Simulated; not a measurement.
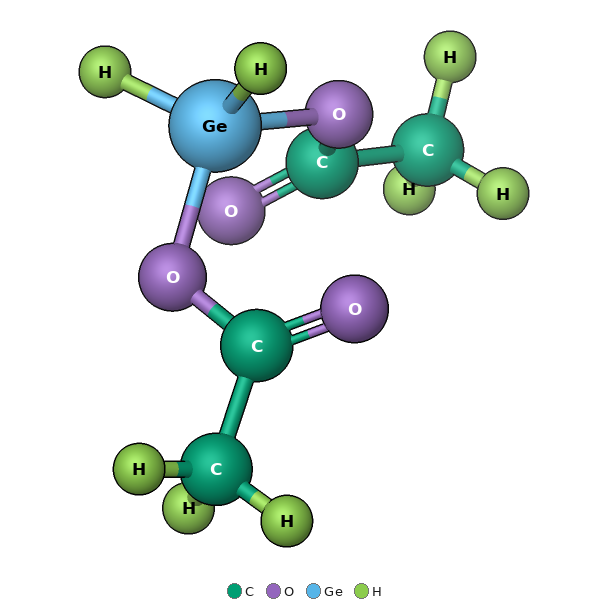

Starting geometry of the run.

Input:

```yaml
crystal:
  periodic: [false, false, false]
  atoms:
    - {symbol: C, position_ang: [0.227922, -0.628515, -3.099979]}
    - {symbol: C, position_ang: [0.484688, 0.168098, -1.860260]}
    - {symbol: O, position_ang: [0.030927, 1.261660, -1.630386]}
    - {symbol: O, position_ang: [1.281617, -0.467109, -0.998430]}
    - {symbol: Ge, position_ang: [1.638720, 0.434015, 0.530020]}
    - {symbol: O, position_ang: [0.142629, 0.844641, 1.462110]}
    - {symbol: C, position_ang: [-0.604731, -0.199266, 1.826887]}
    - {symbol: C, position_ang: [-1.824499, 0.206487, 2.591703]}
    - {symbol: O, position_ang: [-0.304993, -1.333566, 1.547356]}
    - {symbol: H, position_ang: [-0.406994, -0.064914, -3.778717]}
    - {symbol: H, position_ang: [-0.251825, -1.571097, -2.829122]}
    - {symbol: H, position_ang: [1.174876, -0.875593, -3.583278]}
    - {symbol: H, position_ang: [2.246547, 1.796169, 0.214847]}
    - {symbol: H, position_ang: [2.508164, -0.537182, 1.320651]}
    - {symbol: H, position_ang: [-2.437956, 0.861563, 1.970012]}
    - {symbol: H, position_ang: [-2.390692, -0.674607, 2.882470]}
    - {symbol: H, position_ang: [-1.533600, 0.778816, 3.474419]}
basis:
  gaussian: {orbitals: "6-31G*"}
hamiltonian: {xc: {name: revPBE}, dispersion: d3bjatm}
md: {timestep: 0.5 fs, n_steps: 30, ensemble: nve, temperature: 1500, initial_velocities: maxwell_boltzmann, seed: 419}
```

It was started with:

```sh
dft run in.yaml --threads 4 --pin off --events-out ev --progress --plain --max-ram 66560MiB --backend cpu
```

Output (its end):

```
mean field -68969.14870996 eV, -2534.5694661230 hartree, gradient 1.9e-5 eV, S^2 0.000000; 0 other end points of the search recorded, 0 dependent functions left out
the calculation of the forces begins
reference -68969.14876169 eV, -2534.5694680241 hartree; 48, 48 occupied and 123, 123 virtual orbitals, 1915 factors
1915 factors; their error is unknown
mean field -68969.14870996 eV, -2534.5694661230 hartree, gradient 3.2e-5 eV, S^2 0.000000; 1 other end points of the search recorded, 0 dependent functions left out
the calculation of the forces begins
reference -68969.14876169 eV, -2534.5694680241 hartree; 48, 48 occupied and 123, 123 virtual orbitals, 1915 factors
md step    30: t =    15.00 fs  T =   618.0 K  F+E_penalty+E_count = -68970.08492759 eV  E_kin = 1.198245 eV  conserved = -68968.88668281 eV  (36 SCF iters, 3 dispersion substeps)
Total energy: -68970.08497932 eV, -2534.6038733874 hartree
Atom 0 at     0.191059    -0.650967    -3.002771 Å, force    -0.447215    -2.071484    -2.400442 eV/Å
Atom 1 at     0.370826     0.177631    -1.787071 Å, force     1.697109     2.011079    -1.463948 eV/Å
Atom 2 at     0.076907     1.409330    -1.810083 Å, force     0.558084    -2.972056     1.602251 eV/Å
Atom 3 at     1.379572    -0.493611    -1.030354 Å, force    -1.740789     1.530941     0.280885 eV/Å
Atom 4 at     1.678571     0.435589     0.525818 Å, force    -0.561596    -0.535652     0.726806 eV/Å
Atom 5 at     0.076430     0.901252     1.328537 Å, force    -1.537462    -1.598133     0.525679 eV/Å
Atom 6 at    -0.686031    -0.253935     1.773606 Å, force     0.133547     2.568839     1.415536 eV/Å
Atom 7 at    -1.911340     0.162137     2.759808 Å, force    -2.072494    -2.172811    -2.319597 eV/Å
Atom 8 at    -0.296830    -1.393121     1.637588 Å, force    -0.233353    -0.241669    -0.423093 eV/Å
Atom 9 at    -0.054089     0.014032    -3.866370 Å, force     0.154878    -0.245029     0.425410 eV/Å
Atom 10 at    -0.559172    -1.508373    -3.081160 Å, force     0.370172     0.965750     0.798102 eV/Å
Atom 11 at     1.164416    -1.203996    -3.216069 Å, force    -0.787080     0.734819     0.151117 eV/Å
Atom 12 at     2.354643     1.764553     0.373077 Å, force     0.398939     0.694217    -0.231780 eV/Å
Atom 13 at     2.325738    -0.610937     1.423034 Å, force     0.397454    -0.174216     0.148354 eV/Å
Atom 14 at    -2.540724     1.091804     2.498108 Å, force     0.885071    -1.295935    -0.345578 eV/Å
Atom 15 at    -2.709279    -0.913574     2.763951 Å, force     2.390777     3.276805     0.318245 eV/Å
Atom 16 at    -1.508316     0.423586     3.727615 Å, force     0.393959    -0.475464     0.792052 eV/Å
Dipole moment:     0.101045    -0.047601     0.107924 e Å
```

Self-consistency was reached.

Timing: the run behind this (17 atoms in its input) took 1.9 min of wall time on 4 threads of AMD EPYC 7R13. The host was shared, so the time is rough. The program was a development build.
